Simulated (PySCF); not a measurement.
# C$_{5}$H$_{9}$FOSi: what the fields show

Input

```
{"job": {"kind": "nmr", "xc": "PBE0", "basis": "pcSseg-1", "solvent": "chloroform", "pop": false}, "charge": 0, "multiplicity": 1}
C     -2.940387    -0.256470    -0.018702
C     -1.905920    -0.101029    -0.823923
C     -0.504404    -0.335416    -0.413590
C     -0.020987    -1.753720    -0.477194
C      0.267006     0.672545    -0.021352
O      1.558355     0.497440     0.356090
Si     2.717638     1.476357     0.891617
F      3.908722     0.428941     1.086474
H     -3.952745    -0.102480    -0.351843
H     -2.813186    -0.541203     1.012718
H     -2.053770     0.182592    -1.859334
H     -0.632215    -2.383951     0.167577
H      1.016080    -1.812618    -0.160343
H     -0.107884    -2.134228    -1.494474
H     -0.104314     1.689090     0.018598
H      3.148851     2.436448    -0.110989
H      2.419159     2.037702     2.198671
```

Run with:

```sh
OMP_NUM_THREADS=1 python ens_run.py task.json out
```

Geometry: GFN2-xTB.

Computed with PBE0/pcSseg-1, SCF density, in a chloroform solvent model, non-relativistic (PySCF).

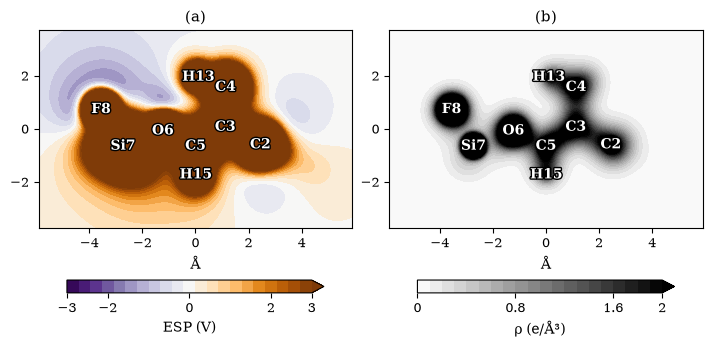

Figure 1. (a) molecular electrostatic potential; (b) total electron density on the plane of atoms O6, Si7 and F8.

### What does the map show?

The plane passes through C, O, Si, F and H nuclei. C–C (1.33 Å): the density is about 2.3 e/Å³ at the midpoint. C–O (1.36 Å): ρ is about 2.3 e/Å³ halfway, with its minimum of 1.9 e/Å³ about 0.5 Å from C. Si–F (1.60 Å): ρ is about 1.1 e/Å³ halfway. Si–O (1.61 Å): ρ at the midpoint is about 1.2 e/Å³. C–H (1.09 Å): the density is about 2 e/Å³ at the midpoint. In this plane, outside the dense part of the molecule, the potential is most negative (−1.5 V) near F8.

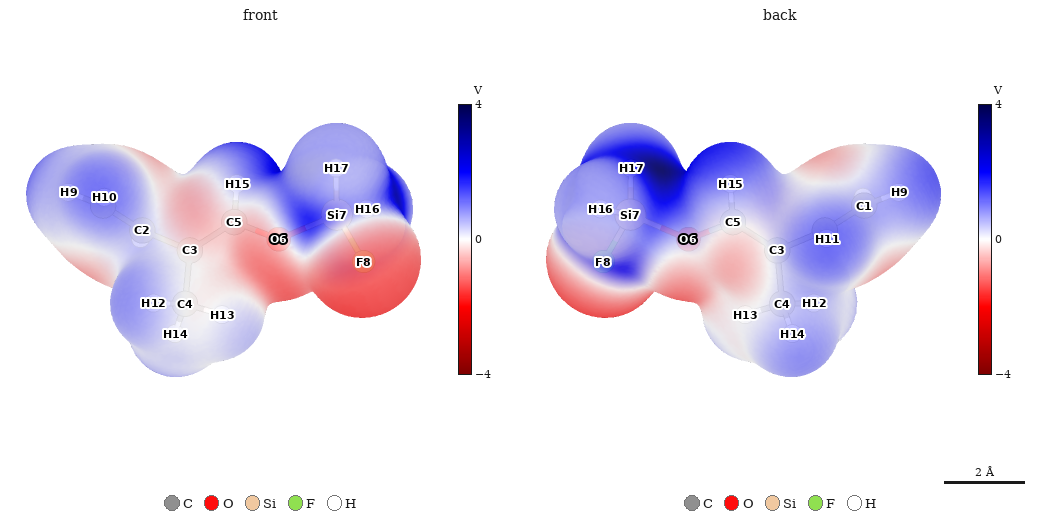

Figure 2. The molecular electrostatic potential painted on the density surface at 0.004 e/bohr³, seen from the front and from behind; red is negative and blue positive.

### Which sites attract a positive test charge, and which a negative one?

A positive charge is drawn to the negative regions and a negative charge to the positive ones. The most negative region (about −1.4 V) lies over F8, the most positive (about +3.2 V) over Si7.

Time and hardware: the PBE0/pcSseg-1 NMR shielding run behind this (17 atoms in its input) took 54 s of wall time on one thread of Arm Neoverse N1, with a peak memory of 0.96 GiB. The host was shared with other jobs, which can slow a run.
